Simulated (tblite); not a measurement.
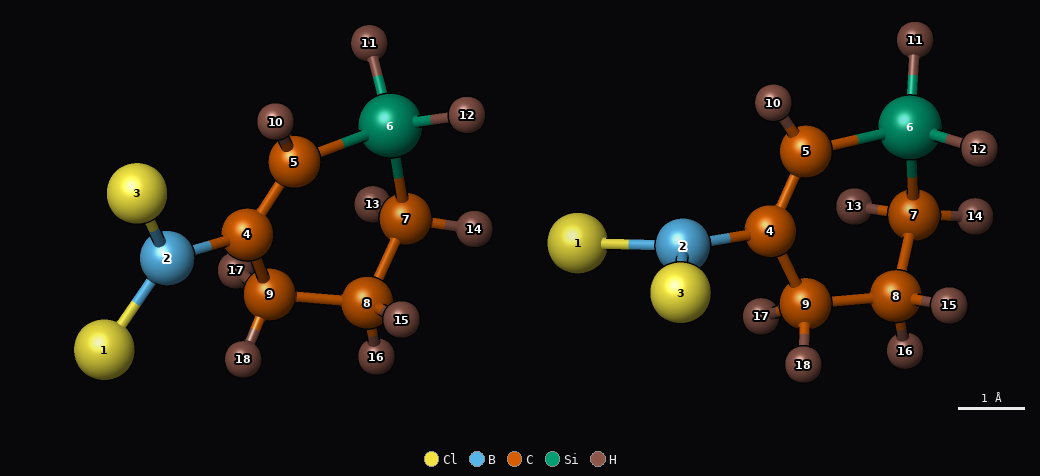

Two geometries of C$_{5}$H$_{9}$BCl$_{2}$Si, drawn at one scale. One is the start of a relaxation, the other its converged end. The picture is a ball-and-stick view, seen at a tilt.

Level of theory: tblite, GFN2-xTB geometry optimisation, gas phase. 

Question: Which geometry has the lower energy?

Answer: The left one is the relaxed one. The energy falls by 0.952 eV in 140 geometry steps. The atom that moves furthest after the best rigid fit is Cl1 (1.95 Å). Largest moves by element: Cl 1.95 Å, H 0.99 Å, C 0.45 Å, B 0.25 Å, Si 0.04 Å. Some distances before and after: Cl1–B2 1.872 → 1.726 Å, B2–Cl3 1.836 → 1.725 Å, C4–C9 1.461 → 1.513 Å, C8–C9 1.478 → 1.528 Å. Among the angles between lasting bonds that change: Si6–C7–C8 100.9° → 109.5°, H13–C7–H14 114.4° → 106.5°, C7–C8–H16 102.2° → 109.7°. Among other motions, torsion angles change about B2–C4 by about 85°, Si6–C7 by about 35°, C5–Si6 by about 30°.

The GFN2-xTB geometry optimisation behind this (18 atoms in its input) took 2.5 s (wall time) on one thread of Arm Neoverse N1, with a peak memory of 0.18 GiB. The host was shared with other jobs.
